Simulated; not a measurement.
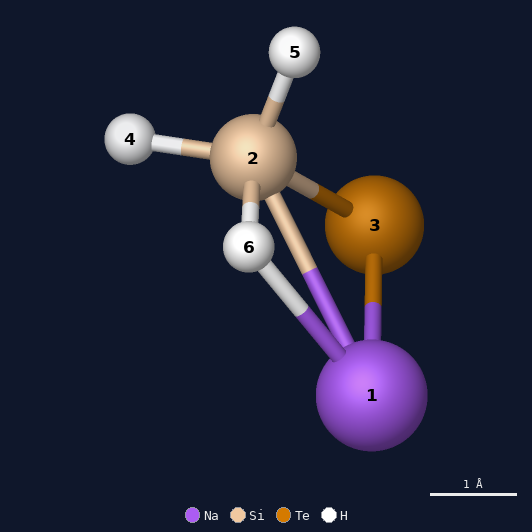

The view is orthographic, and the bar gives the scale. The geometry was computed by an optimisation with PBE0-D4/def2-TZVP. No frequency run is at hand to confirm it as a minimum.

Reconstruct the coordinates (Å) as seen: x to the right, y up, z towards the viewer, origin at the mean of the atomic positions.

```xyz
6
H3NaSiTe
Na   1.08  -2.25   0.20
Si  -0.30   0.53   0.03
Te   1.11  -0.26  -1.81
H   -1.73   0.74  -0.31
H    0.18   1.75   0.73
H   -0.35  -0.51   1.15
```

Timing: the PBE0-D4/def2-TZVP run behind this (6 atoms in its input) needed 30 s of wall time on 2 threads of Arm Neoverse V2. The host was shared, so the time is rough. The program was a development build.
